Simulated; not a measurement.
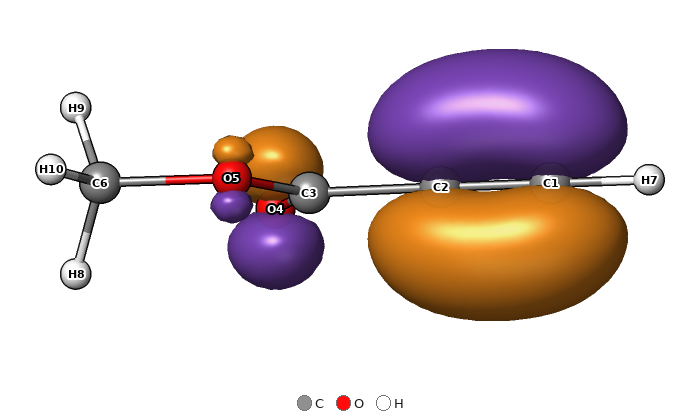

Figure 1: C4H4O2 (SMILES C#CC(=O)OC). The HOMO−1 at ±0.15 Å⁻³ᐟ² (orange and purple are the two phases), seen from one side.

Geometry: PBE0-D4/def2-TZVP.

All numbers below come from RKS PBE0-D4/def2-TZVPP.

The calculation's input:

```
crystal:
  periodic: [false, false, false]
  atoms:
    - {symbol: C, position_ang: [0.974799, -0.973783, -2.568151]}
    - {symbol: C, position_ang: [0.417981, -0.518946, -1.608725]}
    - {symbol: C, position_ang: [-0.307237, 0.046419, -0.493133]}
    - {symbol: O, position_ang: [-1.396432, 0.543609, -0.584469]}
    - {symbol: O, position_ang: [0.391451, -0.059279, 0.637272]}
    - {symbol: C, position_ang: [-0.253973, 0.475435, 1.791670]}
    - {symbol: H, position_ang: [1.469021, -1.377809, -3.420816]}
    - {symbol: H, position_ang: [-1.197814, -0.039692, 1.974258]}
    - {symbol: H, position_ang: [-0.451540, 1.539915, 1.659844]}
    - {symbol: H, position_ang: [0.436941, 0.312928, 2.615150]}
basis:
  gaussian: {orbitals: def2-TZVPP}
hamiltonian: {xc: pbe0, dispersion: d4}
output: {orbitals: {seedname: orbitals}}
```

Launched as:

```sh
dft run in.yaml --threads 4 --pin off --events-out ev --progress --plain --max-ram 10444MiB
```

Q: Where does this orbital lie, and at what energy?

A: It lies mainly on C1 (about 40 %), C2 (about 40 %) and O4 (about 10 %); π-bonding across C1–C2. Its energy is −8.81 eV.

Run time: the PBE0-D4/def2-TZVPP single point behind this (10 atoms in its input) took 1.3 s on 4 threads of Intel Xeon Platinum 8488C. The host was shared, and the program was a development build.
